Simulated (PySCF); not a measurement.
**C$_{4}$H$_{8}$BN: NMR shielding calculation**

C$_{4}$H$_{8}$BN, SMILES C=C[BH2-][N+]#CC, computed with GIAO X3LYP/pcSseg-1 NMR shielding, non-relativistic, gas phase (PySCF 2.14.0).

The run did not end well. The geometry comes from this level: GFN2-xTB.

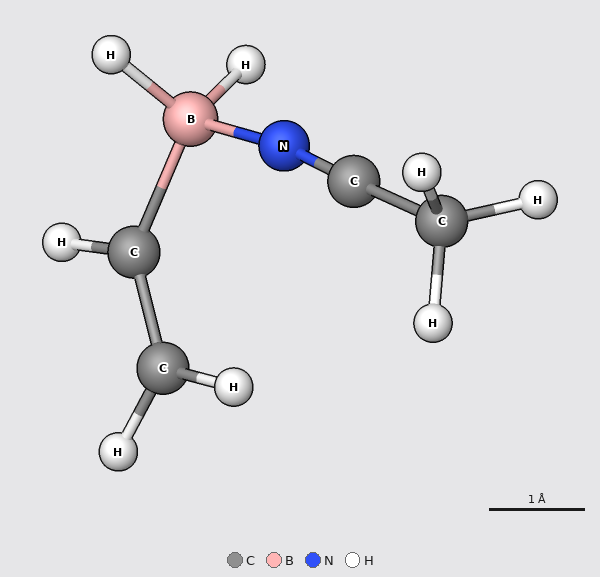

Fig. 1: The structure as given in the input (ball-and-stick view, seen at a tilt). Bond lengths as drawn: B–C 1.61 Å, B–H 1.19 Å, B–N 1.47 Å, C–C 1.32 to 1.43 Å, C–H 1.08 to 1.09 Å and C–N 1.15 Å.

Input file
```
{"job": {"kind": "nmr", "xc": "X3LYP", "basis": "pcSseg-1", "pop": false, "scf": {"diis": false, "max_cycle": 96}}, "charge": 0, "multiplicity": 1}
C      1.758069     1.026721     0.447381
C      1.306087     0.206501     1.380134
B      0.027032    -0.768830     1.341909
N     -0.632922    -0.595825     0.044902
C     -1.039203    -0.348540    -1.001845
C     -1.581476    -0.071729    -2.297866
H      1.274936     1.131072    -0.515324
H      2.635668     1.643940     0.582277
H      1.855682     0.165689     2.315027
H      0.340956    -1.918842     1.406620
H     -0.783510    -0.472254     2.167280
H     -2.633719     0.200255    -2.208791
H     -1.037079     0.754647    -2.755711
H     -1.491199    -0.953277    -2.933136
```

The first line tells a small driver script what to run in PySCF; the rest is the geometry in Å.

Command:
```bash
OMP_NUM_THREADS=1 python <driver script> task.json out
```

Output
```
final grid: 110008 points
cycle   1  E = -236.5538282807  dE =  7.246e-01  |g| = 5.785e-01  |ddm| = 3.235e+00
cycle   2  E = -236.2763717230  dE =  2.775e-01  |g| = 1.223e+00  |ddm| = 1.535e+00
cycle   3  E = -235.3990740682  dE =  8.773e-01  |g| = 2.237e+00  |ddm| = 2.315e+00
cycle   4  E = -224.0705623441  dE =  1.133e+01  |g| = 6.228e+00  |ddm| = 1.827e+01
cycle   5  E = -182.7823163608  dE =  4.129e+01  |g| = 1.087e+01  |ddm| = 2.182e+01
cycle   6  E = -54.6271778475  dE =  1.282e+02  |g| = 1.910e+01  |ddm| = 3.133e+01
cycle   7  E = -90.2894877340  dE = -3.566e+01  |g| = 1.571e+01  |ddm| = 3.125e+01
cycle   8  E = 23.7143802572  dE =  1.140e+02  |g| = 2.172e+01  |ddm| = 2.350e+01
cycle   9  E = 1.1171216296  dE = -2.260e+01  |g| = 1.889e+01  |ddm| = 2.372e+01
cycle  10  E = 63.8062774625  dE =  6.269e+01  |g| = 2.261e+01  |ddm| = 1.953e+01
[... 76 cycles left out ...]
cycle  87  E = 10.5773590460  dE = -4.847e+01  |g| = 1.921e+01  |ddm| = 1.963e+01
cycle  88  E = 59.0466906229  dE =  4.847e+01  |g| = 2.187e+01  |ddm| = 1.963e+01
cycle  89  E = 10.5773590460  dE = -4.847e+01  |g| = 1.921e+01  |ddm| = 1.963e+01
cycle  90  E = 59.0466906229  dE =  4.847e+01  |g| = 2.187e+01  |ddm| = 1.963e+01
cycle  91  E = 10.5773590460  dE = -4.847e+01  |g| = 1.921e+01  |ddm| = 1.963e+01
cycle  92  E = 59.0466906229  dE =  4.847e+01  |g| = 2.187e+01  |ddm| = 1.963e+01
cycle  93  E = 10.5773590460  dE = -4.847e+01  |g| = 1.921e+01  |ddm| = 1.963e+01
cycle  94  E = 59.0466906229  dE =  4.847e+01  |g| = 2.187e+01  |ddm| = 1.963e+01
cycle  95  E = 10.5773590460  dE = -4.847e+01  |g| = 1.921e+01  |ddm| = 1.963e+01
cycle  96  E = 59.0466906229  dE =  4.847e+01  |g| = 2.187e+01  |ddm| = 1.963e+01
SCF not converged, last energy = 59.0466906229
```

What the run reported

```tsv
quantity	value
outcome	not converged
total energy	59.046691 hartree
HOMO	−103.11 eV
LUMO	−98.10 eV
dipole moment	420.56 D
hardware	1 CPU thread, shared host
wall time	47 s
peak memory	0.61 GiB
```

Some settings of this run were drawn to be unusual or wrong. The run did not converge. At least one of its steps failed, so the values that rest on that step are not results.

Hardware: one thread of Arm Neoverse V2. The machine was shared with other jobs.
